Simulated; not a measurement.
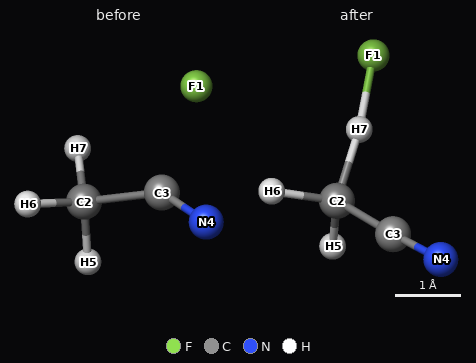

The structure of C2H3FN (charge −1) (coarse preliminary run) before (left) and after (right) a relaxation, at one scale.

Style: ball-and-stick. Shown at a tilt.

Computed with RKS PBE-D4/def2-SVPD. Set-up: force threshold 0.03 eV/Å; at most 250 steps.

Q: What changed between the two?

A: F1 moves most after the best rigid fit: 1.53 Å. Largest moves by element: F 1.53 Å, H 0.83 Å, C 0.75 Å, N 0.69 Å. Near-neighbour distances that change, for instance: F1–C3 1.865 → 3.519 Å, F1–H7 2.263 → 1.328 Å, C2–H7 1.085 → 1.266 Å, C2–C3 1.480 → 1.437 Å. Bond angles that change, for instance: C2–C3–N4 147.5° → 177.9°, C3–C2–H7 111.1° → 115.2°, H5–C2–H7 109.6° → 106.3°. The energy falls by 82.7 kJ/mol in 16 geometry steps. Largest force component: 2.1 eV/Å at the start, 0.0067 eV/Å at the end.

Cost: the run behind this (7 atoms in its input) took 13 s (wall time) on 4 threads of Arm Neoverse V1. The host was shared, so the time is rough. The program was a development build.
